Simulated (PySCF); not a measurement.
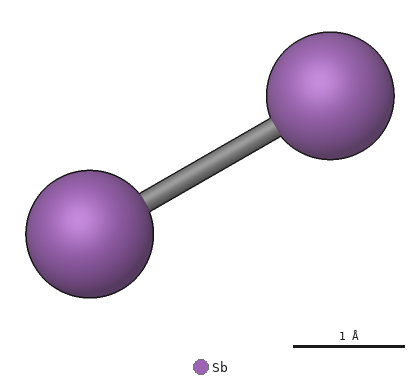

A diatomic species, drawn at its CCSD(T)/STO-3G bond length. Charge 0, singlet. Program: PySCF 2.14.0; non-relativistic.

Give the equilibrium distance and the harmonic wavenumber with BHandHLYP/STO-3G; CCSD(T)/STO-3G; CCSD/STO-3G; HF/STO-3G; MN15/STO-3G; MP2/STO-3G.

The species is Sb2.

```tsv
level	r_e (Å)	ω_e (cm⁻¹)
BHandHLYP/STO-3G	2.409	349
CCSD(T)/STO-3G	2.506	282
CCSD/STO-3G	2.506	282
HF/STO-3G	2.390	373
MN15/STO-3G	2.410	342
MP2/STO-3G	2.541	254
```

The run warned: fragment energies failed; spin symmetry breaks on the stretched side.
